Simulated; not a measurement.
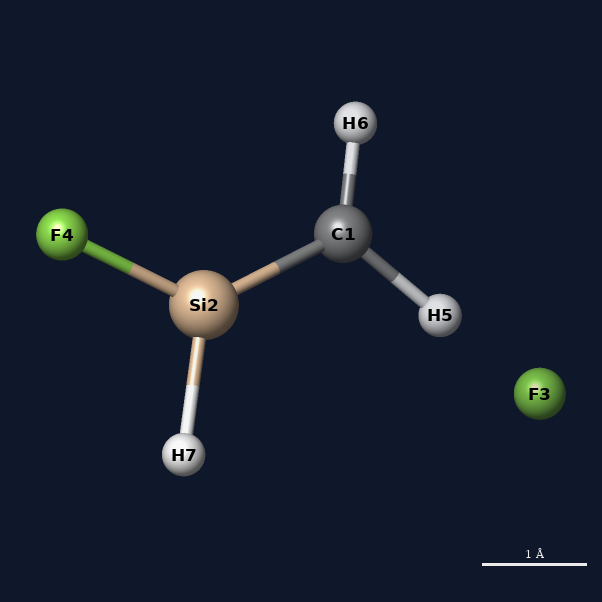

Atoms carry their numbers in the input. State: charge −1, singlet. Computed geometry: PBE0-D4/def2-TZVPD optimisation. No frequency run is at hand to confirm it as a minimum.

Give these bond angles: Si2–C1–H5, Si2–C1–H6, H5–C1–H6, C1–Si2–F4, C1–Si2–H7, F4–Si2–H7.

```tsv
angle	degrees
Si2–C1–H5	117.2
Si2–C1–H6	124.3
H5–C1–H6	118.5
C1–Si2–F4	130.9
C1–Si2–H7	125.7
F4–Si2–H7	103.4
```

Time and hardware: the PBE0-D4/def2-TZVPD run behind this (7 atoms in its input) took 36 s of wall time on 2 threads of Arm Neoverse V2. The host was shared, and the program was a development build.
